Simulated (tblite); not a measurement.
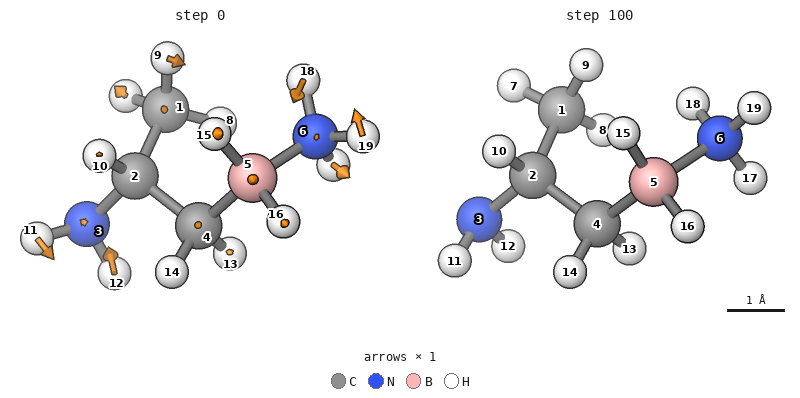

The structure of C3H13BN2 before (left) and after (right) a relaxation, at one scale. The orange arrows give the displacements, at their true length.

Style: ball-and-stick. Shown at a tilt.

The calculation used GFN2-xTB geometry optimisation, gas phase in tblite. 

Question: What changed between the two?

Answer: Over 100 geometry steps the energy falls by 73.9 kJ/mol. The largest move after the best rigid fit is that of H12, 0.67 Å. By element the largest moves are H 0.67 Å, B 0.22 Å, N 0.16 Å, C 0.12 Å. Near-neighbour distances that change, for instance: B5–N6 1.514 → 1.654 Å, N6–H19 1.061 → 1.013 Å, C4–B5 1.583 → 1.630 Å, C1–H7 1.129 → 1.088 Å. Among the angles between lasting bonds that change: C2–C4–B5 109.6° → 116.9°, C4–B5–N6 113.6° → 106.4°, N3–C2–C4 106.4° → 113.3°. Among other motions, groups turn about C2–N3 by about 40°, B5–N6 by about 35°, C1–C2 by about 20°.

Time and hardware: the GFN2-xTB geometry optimisation behind this (19 atoms in its input) took 0.55 s (wall time) on one thread of Arm Neoverse V1, with a peak memory of 0.18 GiB. The host was shared with other jobs, which can slow a run.
